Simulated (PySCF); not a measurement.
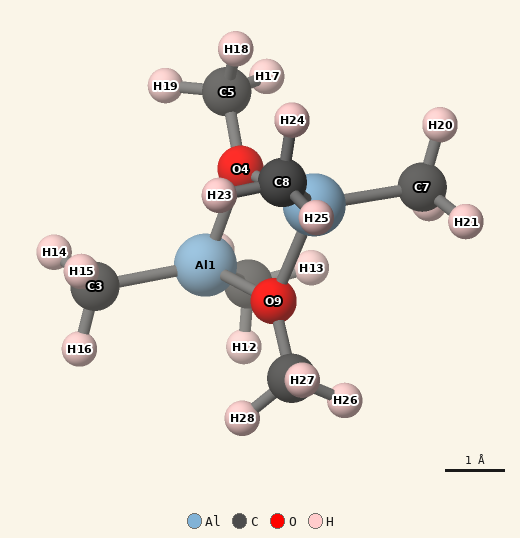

Fig. 1: The structure (ball-and-stick view, seen at a tilt; atoms are numbered from 1 in the order of the input). Sticks mark near contacts. Bond lengths as drawn: Al–C 1.96 Å, Al–O 1.87 Å, C–H 1.10 Å and C–O 1.40 Å.

# What a change does: NMR shielding calculation on C6H18Al2O2

System: C6H18Al2O2.
Method of the first run: GIAO PBE/pcSseg-1 Al:pcSseg-2 NMR shielding, non-relativistic, gas phase (PySCF 2.14.0).

The geometry comes from this level: PBE0-D3(BJ)/def2-SVP. Text and figures count atoms from 1; the logs count them from 0 in places.

## The input, the first run
```
{"job": {"kind": "nmr", "xc": "PBE", "basis": {"default": "pcSseg-1", "Al": "pcSseg-2"}, "pop": false}, "charge": 0, "multiplicity": 1}
Al    -0.415464    -0.700030    -1.178855
C     -1.626116     0.302622    -2.350446
C      0.183319    -2.517217    -1.602277
O     -0.909610    -0.511236     0.614855
C     -2.080624    -0.920930     1.273291
Al     0.430588     0.657575     1.191791
C     -0.278685     2.468142     1.445413
C      1.644106    -0.179165     2.483710
O      0.993193     0.365873    -0.566682
C      2.123870     0.853009    -1.242006
H     -2.583695    -0.223638    -2.506881
H     -1.194246     0.459756    -3.354007
H     -1.863267     1.297890    -1.938514
H     -0.665079    -3.215462    -1.706746
H      0.848761    -2.924103    -0.822911
H      0.733471    -2.558589    -2.558287
H     -2.900485    -0.200180     1.114579
H     -1.899730    -1.012199     2.356187
H     -2.404783    -1.906733     0.903023
H     -0.868565     2.553710     2.374528
H      0.523741     3.222231     1.519425
H     -0.935747     2.771342     0.612980
H      1.927353    -1.200912     2.180791
H      1.192197    -0.249391     3.488264
H      2.577371     0.397138     2.607262
H      1.942755     1.865731    -1.639512
H      2.990625     0.892102    -0.562510
H      2.384766     0.189643    -2.081934
```

The first line tells a small driver script what to run in PySCF; the rest is the geometry in Å.

Command:
```bash
OMP_NUM_THREADS=2 python <driver script> task.json out
```

Hardware: 2 CPU threads, shared host.

## Output, shortened to warnings, some set-up lines, iterations and results (the first run)
```
coarse grid: 23096 points
[...]
cycle   1  E = -873.6748924145  dE =  4.737e-01  |g| = 1.352e+00  |ddm| = 4.520e+00
cycle   2  E = -872.8077591583  dE =  8.671e-01  |g| = 2.381e+00  |ddm| = 3.291e+00
cycle   3  E = -874.0524218687  dE = -1.245e+00  |g| = 3.559e-01  |ddm| = 2.511e+00
cycle   4  E = -874.0765738899  dE = -2.415e-02  |g| = 9.728e-02  |ddm| = 3.384e-01
cycle   5  E = -874.0787033932  dE = -2.130e-03  |g| = 1.822e-02  |ddm| = 8.610e-02
cycle   6  E = -874.0787814851  dE = -7.809e-05  |g| = 5.805e-03  |ddm| = 2.630e-02
cycle   7  E = -874.0787885606  dE = -7.076e-06  |g| = 1.242e-03  |ddm| = 5.324e-03
cycle   8  E = -874.1782192269  dE = -1.653e-06  |g| = 2.514e-02  |ddm| = 3.877e-02
cycle   9  E = -874.1779160518  dE =  3.032e-04  |g| = 4.621e-02  |ddm| = 4.517e-02
cycle  10  E = -874.1783481625  dE = -4.321e-04  |g| = 5.184e-03  |ddm| = 3.086e-02
cycle  11  E = -874.1783539672  dE = -5.805e-06  |g| = 4.918e-04  |ddm| = 4.970e-03
cycle  12  E = -874.1783540162  dE = -4.903e-08  |g| = 1.433e-04  |ddm| = 5.227e-04
cycle  13  E = -874.1783540204  dE = -4.160e-09  |g| = 3.950e-05  |ddm| = 1.508e-04
cycle  14  E = -874.1783540208  dE = -3.542e-10  |g| = 1.040e-05  |ddm| = 3.736e-05
converged SCF energy = -874.1783540208

GIAO shielding tensors (ppm)
atom      isotropic    diamagn.    paramagn.     s11        s22        s33       span
  0 Al     383.575     802.512    -418.937    309.998    342.538    498.190    188.192
  1 C      193.664     254.513     -60.849    189.729    190.906    200.358     10.629
  2 C      194.797     254.267     -59.471    189.297    190.658    204.435     15.138
  3 O      299.509     403.218    -103.709    259.750    293.382    345.395     85.645
  4 C      129.143     242.111    -112.969     98.431    107.572    181.425     82.994
  5 Al     383.435     802.545    -419.110    310.311    342.550    497.445    187.134
  6 C      193.743     254.566     -60.823    189.864    190.788    200.577     10.713
  7 C      194.847     254.278     -59.431    189.411    190.564    204.565     15.154
  8 O      299.053     403.494    -104.441    259.362    292.345    345.452     86.090
  9 C      129.135     242.097    -112.962     98.119    107.726    181.561     83.441
 10 H       31.838      30.885       0.953     27.991     28.968     38.556     10.566
 11 H       31.836      30.957       0.879     27.978     29.009     38.520     10.542
 12 H       31.981      34.032      -2.051     27.276     30.603     38.063     10.787
 13 H       31.816      30.801       1.014     27.852     29.052     38.544     10.692
 14 H       32.082      33.557      -1.475     27.333     30.382     38.532     11.199
 15 H       31.802      30.856       0.946     27.852     29.087     38.468     10.616
 16 H       27.597      30.077      -2.480     23.427     24.929     34.434     11.006
 17 H       27.639      29.989      -2.350     22.997     25.535     34.387     11.390
 18 H       27.636      29.925      -2.289     22.982     25.504     34.422     11.441
 19 H       31.830      30.943       0.887     27.984     29.016     38.491     10.507
 20 H       31.829      30.913       0.915     27.948     28.963     38.575     10.627
 21 H       31.977      34.029      -2.052     27.271     30.587     38.074     10.803
 22 H       32.080      33.581      -1.501     27.340     30.384     38.517     11.176
 23 H       31.806      30.812       0.994     27.847     29.047     38.525     10.678
 24 H       31.797      30.859       0.938     27.836     29.071     38.484     10.648
 25 H       27.597      29.866      -2.269     23.288     24.909     34.594     11.307
 26 H       27.619      30.061      -2.442     22.869     25.661     34.327     11.458
 27 H       27.634      30.115      -2.481     22.917     25.705     34.281     11.364
```

The input of the second run differs as follows (lines with − go, lines with + come):
```diff
-"xc": "PBE"
+"xc": "B3LYP"
```

Predict how the results change.

The total energies belong to different methods, so their difference says nothing on which is more stable or more accurate. The HOMO goes from −5.70 to −6.78 eV. The LUMO goes from −0.24 to 0.23 eV. Of all shieldings, the largest change is that of Al1 and Al6, by +9.4 ppm. The functional changes from PBE to B3LYP. Exact exchange removes part of the self-interaction error of semilocal functionals, which pushes filled and empty levels apart. The SCF takes 13 iterations against 14.

## Output, shortened to warnings, some set-up lines, iterations and results (the second run)
```
coarse grid: 23096 points
[...]
cycle   1  E = -874.6553220486  dE =  5.166e-01  |g| = 1.185e+00  |ddm| = 4.440e+00
cycle   2  E = -874.3341212934  dE =  3.212e-01  |g| = 1.729e+00  |ddm| = 2.198e+00
cycle   3  E = -874.9373195789  dE = -6.032e-01  |g| = 2.106e-01  |ddm| = 1.504e+00
cycle   4  E = -874.9455700023  dE = -8.250e-03  |g| = 5.597e-02  |ddm| = 1.798e-01
cycle   5  E = -874.9462995024  dE = -7.295e-04  |g| = 7.381e-03  |ddm| = 4.404e-02
cycle   6  E = -874.9463108588  dE = -1.136e-05  |g| = 2.146e-03  |ddm| = 9.407e-03
cycle   7  E = -874.9463117860  dE = -9.271e-07  |g| = 4.635e-04  |ddm| = 1.882e-03
cycle   8  E = -875.0333062475  dE = -4.342e-05  |g| = 8.949e-03  |ddm| = 2.509e-02
cycle   9  E = -875.0332945144  dE =  1.173e-05  |g| = 1.145e-02  |ddm| = 1.418e-02
cycle  10  E = -875.0333255831  dE = -3.107e-05  |g| = 1.102e-03  |ddm| = 7.925e-03
cycle  11  E = -875.0333258121  dE = -2.290e-07  |g| = 1.965e-04  |ddm| = 9.939e-04
cycle  12  E = -875.0333258181  dE = -6.008e-09  |g| = 5.987e-05  |ddm| = 1.450e-04
cycle  13  E = -875.0333258188  dE = -7.315e-10  |g| = 1.630e-05  |ddm| = 5.653e-05
converged SCF energy = -875.0333258188

GIAO shielding tensors (ppm)
atom      isotropic    diamagn.    paramagn.     s11        s22        s33       span
  0 Al     393.021     801.628    -408.607    320.778    349.478    508.807    188.029
  1 C      192.878     253.655     -60.777    188.774    190.560    199.301     10.528
  2 C      193.904     253.368     -59.464    188.300    190.464    202.949     14.650
  3 O      307.041     404.995     -97.954    269.916    300.431    350.776     80.860
  4 C      129.160     240.723    -111.564     99.676    108.090    179.712     80.036
  5 Al     392.878     801.658    -408.780    321.057    349.502    508.076    187.019
  6 C      192.951     253.704     -60.753    188.813    190.535    199.503     10.690
  7 C      193.940     253.381     -59.440    188.392    190.362    203.066     14.674
  8 O      306.671     405.264     -98.593    269.901    299.228    350.884     80.982
  9 C      129.162     240.707    -111.545     99.404    108.232    179.852     80.448
 10 H       32.044      30.989       1.055     28.192     29.157     38.783     10.591
 11 H       32.041      31.064       0.977     28.175     29.196     38.751     10.576
 12 H       32.166      34.210      -2.044     27.459     30.792     38.246     10.787
 13 H       32.022      30.898       1.124     28.060     29.233     38.772     10.713
 14 H       32.252      33.714      -1.462     27.526     30.575     38.655     11.129
 15 H       32.010      30.955       1.055     28.061     29.273     38.696     10.634
 16 H       27.844      30.127      -2.283     23.690     25.226     34.617     10.927
 17 H       27.880      30.017      -2.136     23.193     25.859     34.589     11.396
 18 H       27.874      29.956      -2.082     23.175     25.825     34.623     11.448
 19 H       32.036      31.048       0.988     28.181     29.207     38.719     10.539
 20 H       32.033      31.017       1.016     28.148     29.147     38.804     10.656
 21 H       32.162      34.206      -2.044     27.455     30.777     38.254     10.799
 22 H       32.249      33.739      -1.489     27.533     30.577     38.637     11.104
 23 H       32.013      30.910       1.103     28.053     29.230     38.755     10.702
 24 H       32.004      30.959       1.046     28.045     29.257     38.710     10.665
 25 H       27.841      29.923      -2.082     23.547     25.194     34.782     11.234
 26 H       27.858      30.092      -2.234     23.064     25.990     34.522     11.458
 27 H       27.879      30.141      -2.262     23.117     26.038     34.482     11.365
```

## The two runs side by side

```tsv
quantity	the first run	the second run
outcome	converged	converged
total energy (hartree)	−874.178354	−875.033326
HOMO (eV)	−5.70	−6.78
LUMO (eV)	−0.24	0.23
dipole moment (D)	0.08	0.07
shielding of Al1 (ppm)	383.6	393.0
shielding of C3 (ppm)	194.8	193.9
shielding of O4 (ppm)	299.5	307.0
shielding of Al6 (ppm)	383.4	392.9
shielding of C7 (ppm)	193.7	193.0
shielding of C8 (ppm)	194.8	193.9
shielding of O9 (ppm)	299.1	306.7
SCF iterations	14	13
basis functions	312	312
wall time (shared host)	50 s	42 s
```

Hardware used for the timed runs behind this: 2 threads of Intel Xeon 6975P-C. The machines were shared with other jobs.
